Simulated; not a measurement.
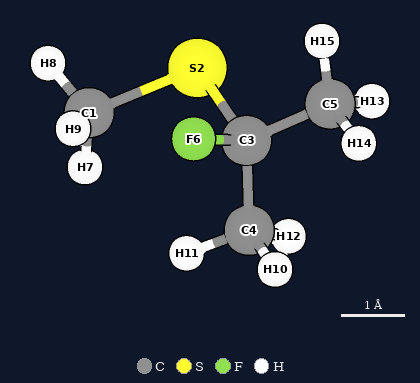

The structure as given in the input (ball-and-stick view, seen at a tilt; atoms are numbered from 1 in the order of the input).

Nudged elastic band of C$_{4}$H$_{9}$FS

The run: nudged elastic band of C$_{4}$H$_{9}$FS, SMILES CSC(C)(C)F. Method and program: RKS PBE/6-31G.

One setting was made poor on purpose. It belongs to a series of runs on one base structure; here: band between the two ends. Figures and captions count atoms from 1; the log counts them from 0 in places.

Input:
```yaml
crystal:
  periodic: [false, false, false]
  atoms:
    - { symbol: C, position_ang: [-0.088611, -2.341704, 0.458942] }
    - { symbol: S, position_ang: [-1.305145, -0.909384, 0.26433] }
    - { symbol: C, position_ang: [-0.05108, 0.532911, 0.173133] }
    - { symbol: C, position_ang: [0.85152, 0.452161, -1.048872] }
    - { symbol: C, position_ang: [-0.828498, 1.833048, 0.313539] }
    - { symbol: F, position_ang: [0.825078, 0.418706, 1.341027] }
    - { symbol: H, position_ang: [0.308855, -2.665263, -0.5134] }
    - { symbol: H, position_ang: [-0.648208, -3.162213, 0.928694] }
    - { symbol: H, position_ang: [0.715464, -2.004458, 1.127693] }
    - { symbol: H, position_ang: [1.585039, 1.276884, -1.018559] }
    - { symbol: H, position_ang: [1.406017, -0.49906, -1.071197] }
    - { symbol: H, position_ang: [0.256773, 0.535501, -1.971905] }
    - { symbol: H, position_ang: [-1.538698, 1.954607, -0.520322] }
    - { symbol: H, position_ang: [-0.124481, 2.68222, 0.304102] }
    - { symbol: H, position_ang: [-1.386024, 1.845143, 1.262094] }
basis:
  gaussian: { orbitals: "6-31G" }
hamiltonian:
  xc: pbe
neb:
  order_check: false
  images: 5
  f_tol: 0.5
  max_iterations: 60
  initial_path: idpp
  final_atoms:
    - { symbol: C, position_ang: [-0.13534028, -2.3575399, 0.3693335] }
    - { symbol: S, position_ang: [-1.32322449, -0.91441671, 0.09147503] }
    - { symbol: C, position_ang: [-0.06898816, 0.52815212, 0.18438742] }
    - { symbol: C, position_ang: [0.96180171, 0.4874396, -0.9334583] }
    - { symbol: C, position_ang: [-0.86109004, 1.82332951, 0.28109261] }
    - { symbol: F, position_ang: [0.67585362, 0.37502252, 1.43703451] }
    - { symbol: H, position_ang: [0.36463999, -2.65179568, -0.56420812] }
    - { symbol: H, position_ang: [-0.74317144, -3.19003865, 0.74908184] }
    - { symbol: H, position_ang: [0.59291836, -2.04792618, 1.13162969] }
    - { symbol: H, position_ang: [1.68531634, 1.31061531, -0.79765545] }
    - { symbol: H, position_ang: [1.51791784, -0.46289821, -0.92460345] }
    - { symbol: H, position_ang: [0.47075979, 0.60015885, -1.91251699] }
    - { symbol: H, position_ang: [-1.51846315, 1.80464899, 1.16320072] }
    - { symbol: H, position_ang: [-1.47736839, 1.97163181, -0.62048715] }
    - { symbol: H, position_ang: [-0.16356069, 2.67271563, 0.37499313] }
```

Machine: 1 thread of Arm Neoverse V1, 24 GiB of memory available, shared host.

Launched with:
```bash
dft run input.yaml --threads 1 --pin off --max-ram 2048MiB --backend cpu --events-out ev --progress --plain --runs-dir out
```

Log:
```
Engine: dft, aarch64-unknown-linux-gnu
Functional definition: PBE
  parameter kappa = 0.804
  parameter beta = 0.06672455060314922
  exchange = pbe_x(kappa = kappa, mu = beta*pi^2/3)
  correlation = pbe_c(beta = beta)
1105 factors; integrals over basis functions are off by at most 1.5e-4 eV
mean field evaluation 1: about -17821.4619 eV, gradient 6.5e1 eV
mean field evaluation 2: about -17810.9518 eV, gradient 8.7e1 eV
mean field evaluation 4: about -17831.4062 eV, gradient 4.8e0 eV
mean field evaluation 8: about -17831.4525 eV, gradient 1.5e-1 eV
mean field evaluation 16: about -17831.4526 eV, gradient 3.8e-5 eV
mean field -17831.45255804 eV, -655.2937949154 hartree, gradient 3.8e-5 eV, S^2 0.000000; 0 other end points of the search recorded, 0 dependent functions left out
the calculation of the forces begins
reference -17831.45258365 eV, -655.2937958563 hartree; 29, 29 occupied and 47, 47 virtual orbitals, 1105 factors
1105 factors; integrals over basis functions are off by at most 1.5e-4 eV
mean field evaluation 32: about -17831.4525 eV, gradient 3.6e-5 eV
mean field -17831.45249466 eV, -655.2937925860 hartree, gradient 3.6e-5 eV, S^2 0.000000; 0 other end points of the search recorded, 0 dependent functions left out
[... from here on the field's lines of each further geometry are left out, up to the last ...]
NEB iter   1: max|band force component| = 7.356e-1 eV/Å  barrier→ = 0.1805 eV  barrier← = 0.1805 eV  Δτ_max = 0.0927 Å  (175 SCF iters)
the calculation of the forces begins
reference -17831.42073562 eV, -655.2926254629 hartree; 29, 29 occupied and 47, 47 virtual orbitals, 1105 factors
1105 factors; integrals over basis functions are off by at most 1.5e-4 eV
mean field evaluation 224: about -17831.3142 eV, gradient 1.8e-4 eV
mean field -17831.31424268 eV, -655.2887119196 hartree, gradient 6.4e-5 eV, S^2 0.000000; 1 other end points of the search recorded, 0 dependent functions left out
the calculation of the forces begins
reference -17831.31426849 eV, -655.2887128681 hartree; 29, 29 occupied and 47, 47 virtual orbitals, 1105 factors
NEB iter   2: max|band force component| = 4.980e-1 eV/Å  barrier→ = 0.1383 eV  barrier← = 0.1383 eV  CI = image 3  Δτ_max = 0.0000 Å  (256 SCF iters)
```

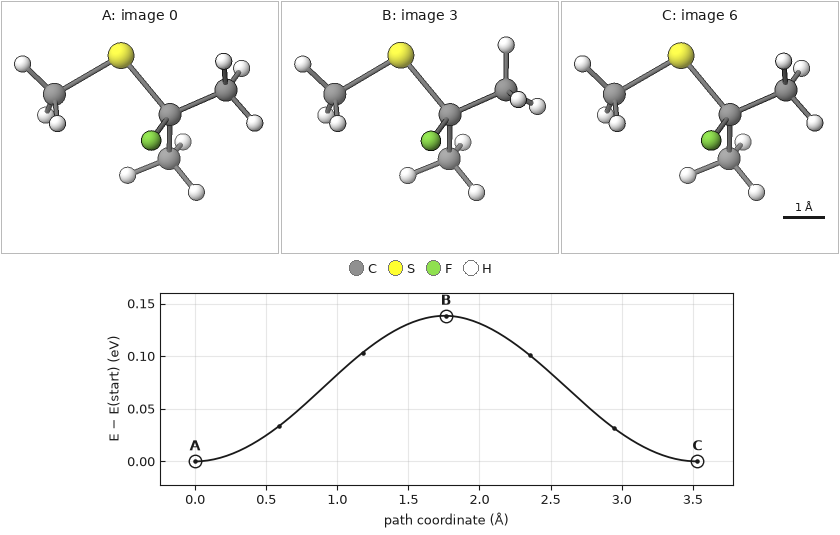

Images of the last band (counted from 0; ball-and-stick, seen at a tilt) above the energy along the path; the line is a cubic interpolation that uses the forces. The highest image is number 3, 0.138 eV above the start and 0.138 eV above the end (the climbing image); start and end have the same energy. The path is 3.53 Å long. The band converged in 2 iterations.

```
Total energy: -17831.31426849 eV, -655.2887128681 hartree
Atom 0 at    -0.209520    -2.368131     0.177142 Å, force    -0.017971    -0.155320     0.007011 eV/Å
Atom 1 at    -1.349294    -0.895985    -0.100468 Å, force     0.234088     0.135326     0.054296 eV/Å
Atom 2 at    -0.073607     0.511042     0.218029 Å, force    -0.039926    -0.124294    -0.021878 eV/Å
Atom 3 at     1.057795     0.527293    -0.797420 Å, force     0.058235    -0.145568    -0.011854 eV/Å
Atom 4 at    -0.854266     1.812385     0.325239 Å, force    -0.246662     0.498023    -0.008517 eV/Å
Atom 5 at     0.556000     0.243092     1.518245 Å, force    -0.029608    -0.080628    -0.079615 eV/Å
Atom 6 at     0.374211    -2.606683    -0.722983 Å, force    -0.004327     0.011082    -0.017357 eV/Å
Atom 7 at    -0.858994    -3.215450     0.436661 Å, force     0.019484    -0.032876     0.004483 eV/Å
Atom 8 at     0.447085    -2.129623     1.025031 Å, force    -0.005141     0.023802     0.009029 eV/Å
Atom 9 at     1.781567     1.319429    -0.534553 Å, force    -0.038311     0.004593     0.012514 eV/Å
Atom 10 at     1.594383    -0.434968    -0.804738 Å, force     0.014628     0.014790    -0.005707 eV/Å
Atom 11 at     0.669784     0.717802    -1.810714 Å, force    -0.022794     0.015963     0.032320 eV/Å
Atom 12 at    -1.938163     1.670663     0.177398 Å, force     0.035208    -0.014275     0.015779 eV/Å
Atom 13 at    -0.509033     2.561506    -0.410170 Å, force     0.023270    -0.084494     0.019357 eV/Å
Atom 14 at    -0.709949     2.236727     1.332600 Å, force     0.019825    -0.066124    -0.009861 eV/Å
Dipole moment:     0.219365     0.099085    -0.255642 e Å
this run last wrote the band of iteration 2 to [file]
```

The last band as extended XYZ (Å, eV, eV/Å):
```
15
Properties=species:S:1:pos:R:3:forces:R:3 image=0 energy=-17831.45256
C    -0.0886   -2.3417    0.4589    0.0029   0.0029  -0.0011
S    -1.3051   -0.9094    0.2643   -0.0124  -0.0007  -0.0028
C    -0.0511    0.5329    0.1731   -0.0011   0.0049  -0.0091
C     0.8515    0.4522   -1.0489   -0.0019  -0.0018  -0.0027
C    -0.8285    1.8330    0.3135   -0.0025  -0.0017   0.0004
F     0.8251    0.4187    1.3410    0.0100   0.0024   0.0113
H     0.3089   -2.6653   -0.5134    0.0002  -0.0011  -0.0004
H    -0.6482   -3.1622    0.9287    0.0012  -0.0014   0.0006
H     0.7155   -2.0045    1.1277    0.0019  -0.0042   0.0015
H     1.5850    1.2769   -1.0186   -0.0019  -0.0002   0.0001
H     1.4060   -0.4991   -1.0712   -0.0026   0.0028   0.0032
H     0.2568    0.5355   -1.9719    0.0019   0.0000   0.0009
H    -1.5387    1.9546   -0.5203    0.0016   0.0010  -0.0004
H    -0.1245    2.6822    0.3041    0.0011  -0.0015  -0.0005
H    -1.3860    1.8451    1.2621    0.0017  -0.0011  -0.0011
15
Properties=species:S:1:pos:R:3:forces:R:3 image=1 energy=-17831.41916
C    -0.1376   -2.3518    0.3691   -0.0159  -0.0521   0.0119
S    -1.3280   -0.9039    0.1520    0.1058   0.0498   0.0362
C    -0.0505    0.5294    0.1917   -0.0464  -0.0467  -0.0236
C     0.9277    0.4786   -0.9707    0.0402  -0.0572  -0.0072
C    -0.8368    1.8238    0.3175   -0.0544   0.2286   0.0380
F     0.7547    0.3728    1.4062   -0.0133  -0.0106  -0.0458
H     0.3255   -2.6369   -0.5861    0.0005   0.0018  -0.0019
H    -0.7344   -3.1872    0.7604    0.0108  -0.0112   0.0055
H     0.6203   -2.0547    1.1071    0.0025   0.0091   0.0050
H     1.6705    1.2886   -0.8590   -0.0247  -0.0030   0.0006
H     1.4702   -0.4798   -0.9882   -0.0062   0.0016  -0.0211
H     0.4012    0.6048   -1.9297   -0.0153   0.0033   0.0105
H    -1.7245    1.8181   -0.3360    0.0339  -0.0029  -0.0393
H    -0.2097    2.6890    0.0370    0.0199  -0.0446   0.0520
H    -1.1706    1.9580    1.3580   -0.0374  -0.0658  -0.0208
15
Properties=species:S:1:pos:R:3:forces:R:3 image=2 energy=-17831.34933
C    -0.1779   -2.3602    0.2758   -0.0218  -0.1253   0.0170
S    -1.3434   -0.9012    0.0305    0.2005   0.1061   0.0579
C    -0.0586    0.5213    0.2069   -0.0488  -0.1082  -0.0328
C     0.9971    0.5033   -0.8865    0.0587  -0.1219  -0.0034
C    -0.8458    1.8173    0.3193   -0.1679   0.4297   0.0167
F     0.6659    0.3115    1.4662   -0.0233  -0.0404  -0.0820
H     0.3476   -2.6186   -0.6543   -0.0026   0.0076  -0.0096
H    -0.8033   -3.2040    0.5984    0.0194  -0.0258   0.0077
H     0.5306   -2.0948    1.0725    0.0000   0.0188   0.0086
H     1.7355    1.3030   -0.6968   -0.0380   0.0002   0.0034
H     1.5347   -0.4582   -0.8989    0.0014   0.0080  -0.0242
H     0.5402    0.6639   -1.8757   -0.0248   0.0120   0.0217
H    -1.8619    1.7233   -0.0989    0.0386  -0.0082  -0.0366
H    -0.3406    2.6459   -0.2098    0.0416  -0.0630   0.0608
H    -0.9420    2.0967    1.3806   -0.0331  -0.0896  -0.0052
15
Properties=species:S:1:pos:R:3:forces:R:3 image=3 energy=-17831.31424
C    -0.2095   -2.3681    0.1771   -0.0180  -0.1553   0.0070
S    -1.3493   -0.8960   -0.1005    0.2341   0.1353   0.0543
C    -0.0736    0.5110    0.2180   -0.0399  -0.1243  -0.0219
C     1.0578    0.5273   -0.7974    0.0582  -0.1456  -0.0119
C    -0.8543    1.8124    0.3252   -0.2467   0.4980  -0.0085
F     0.5560    0.2431    1.5182   -0.0296  -0.0806  -0.0796
H     0.3742   -2.6067   -0.7230   -0.0043   0.0111  -0.0174
H    -0.8590   -3.2155    0.4367    0.0195  -0.0329   0.0045
H     0.4471   -2.1296    1.0250   -0.0051   0.0238   0.0090
H     1.7816    1.3194   -0.5346   -0.0383   0.0046   0.0125
H     1.5944   -0.4350   -0.8047    0.0146   0.0148  -0.0057
H     0.6698    0.7178   -1.8107   -0.0228   0.0160   0.0323
H    -1.9382    1.6707    0.1774    0.0352  -0.0143   0.0158
H    -0.5090    2.5615   -0.4102    0.0233  -0.0845   0.0194
H    -0.7099    2.2367    1.3326    0.0198  -0.0661  -0.0099
15
Properties=species:S:1:pos:R:3:forces:R:3 image=4 energy=-17831.35177
C    -0.2326   -2.3740    0.0739   -0.0070  -0.1146  -0.0035
S    -1.3435   -0.8826   -0.2325    0.1800   0.1172   0.0294
C    -0.0912    0.5021    0.2270   -0.0366  -0.0896   0.0046
C     1.1096    0.5491   -0.7046    0.0486  -0.1030  -0.0286
C    -0.8626    1.8081    0.3386   -0.2250   0.3838  -0.0325
F     0.4353    0.1776    1.5590   -0.0333  -0.0847  -0.0466
H     0.4066   -2.5916   -0.7932   -0.0046   0.0116  -0.0185
H    -0.9034   -3.2225    0.2672    0.0119  -0.0254  -0.0012
H     0.3688   -2.1643    0.9691   -0.0078   0.0186   0.0059
H     1.8136    1.3314   -0.3695   -0.0294   0.0043   0.0188
H     1.6446   -0.4139   -0.7085    0.0182   0.0139   0.0165
H     0.7905    0.7729   -1.7352   -0.0141   0.0111   0.0333
H    -1.9455    1.6475    0.4701    0.0435  -0.0193   0.0658
H    -0.7157    2.4460   -0.5503   -0.0111  -0.0924  -0.0126
H    -0.4965    2.3635    1.2182    0.0666  -0.0316  -0.0310
15
Properties=species:S:1:pos:R:3:forces:R:3 image=5 energy=-17831.42071
C    -0.2508   -2.3753   -0.0308   -0.0002  -0.0405  -0.0031
S    -1.3272   -0.8582   -0.3555    0.0840   0.0621   0.0048
C    -0.1051    0.4957    0.2384   -0.0343  -0.0336   0.0169
C     1.1561    0.5665   -0.6082    0.0339  -0.0385  -0.0274
C    -0.8715    1.8036    0.3531   -0.1231   0.1695  -0.0233
F     0.3221    0.1209    1.5902   -0.0189  -0.0461  -0.0117
H     0.4433   -2.5655   -0.8615   -0.0032   0.0085  -0.0117
H    -0.9398   -3.2232    0.0848    0.0037  -0.0107  -0.0038
H     0.2902   -2.2033    0.9099   -0.0050   0.0077   0.0027
H     1.8393    1.3305   -0.1971   -0.0160  -0.0002   0.0134
H     1.6847   -0.3996   -0.6130    0.0104   0.0059   0.0189
H     0.9069    0.8326   -1.6477   -0.0066   0.0028   0.0209
H    -1.8861    1.6451    0.7515    0.0444  -0.0117   0.0559
H    -0.9536    2.3040   -0.6261   -0.0182  -0.0574  -0.0091
H    -0.3305    2.4752    1.0413    0.0491  -0.0178  -0.0435
15
Properties=species:S:1:pos:R:3:forces:R:3 image=6 energy=-17831.45250
C    -0.2000   -2.3765    0.1570    0.0068   0.0053  -0.0013
S    -1.3312   -0.8943   -0.1504    0.0038  -0.0032  -0.0010
C    -0.0874    0.5131    0.2170    0.0070   0.0080   0.0120
C     1.0770    0.5426   -0.7614   -0.0004  -0.0088  -0.0031
C    -0.8749    1.8108    0.3178   -0.0075   0.0005   0.0019
F     0.4906    0.2472    1.5370   -0.0073   0.0030  -0.0082
H     0.4124   -2.6046   -0.7267   -0.0017   0.0021  -0.0044
H    -0.8579   -3.2253    0.3881   -0.0046  -0.0059  -0.0010
H     0.4277   -2.1419    1.0278   -0.0005   0.0081   0.0052
H     1.7839    1.3390   -0.4689   -0.0089  -0.0050   0.0021
H     1.6198   -0.4155   -0.7596    0.0036  -0.0004  -0.0023
H     0.7155    0.7418   -1.7822    0.0023  -0.0005  -0.0038
H    -1.6394    1.7340    1.1054    0.0012   0.0013   0.0023
H    -1.3701    2.0416   -0.6393    0.0036  -0.0004   0.0004
H    -0.1882    2.6371    0.5677    0.0024  -0.0040   0.0012
```

Results in brief:

- outcome: converged
- highest image above the start: 0.138 eV
- highest image above the end: 0.138 eV
- wall time: 79 s
- peak memory: 0.14 GiB

Notes:

A deliberately poor setting: loose force. Whether the highest image is a saddle point, and of what order, was not checked.
